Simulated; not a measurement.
# Emission and its phonon sideband

A model of a colour centre with displaced harmonic modes; the modes are chosen for illustration and stand for no material. The left panel shows one vibration and how strongly an electronic transition excites it, the right one the spectrum that follows, at 0 K, 77 K and 300 K. The transition without any vibration lies at 2.795 eV (dashed).

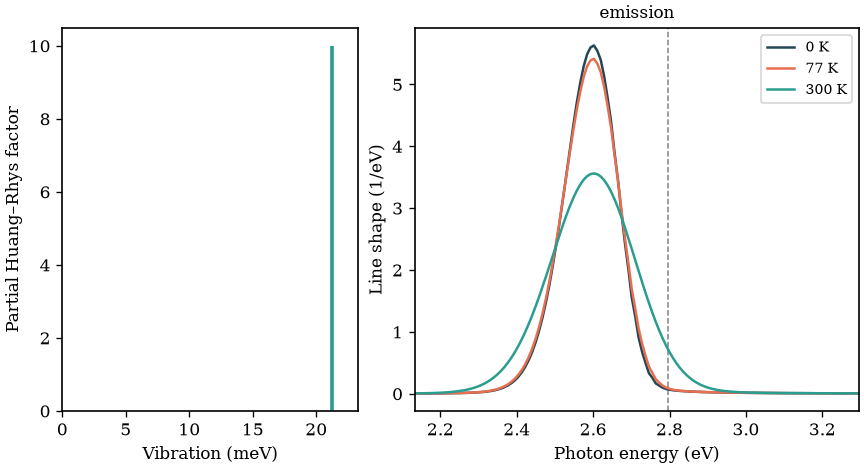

The Huang–Rhys factor is 9.99, the mean number of quanta that the transition leaves behind at low temperature, and the relaxation energy 0.21 eV. At absolute zero the zero-phonon line has a share exp(−9.99) = 4.6 × 10⁻⁵ of the line shape, before the factor of the photon energy that emission and absorption add, so the spectrum is all sideband. From 0 K to 300 K the emission's width at half height goes from 153 to 252 meV.

Values given without a source come from calculations.

Run time: 0.44 s on 1 thread of Arm Neoverse N1, shared host (sum-sidebands (post-processing)).
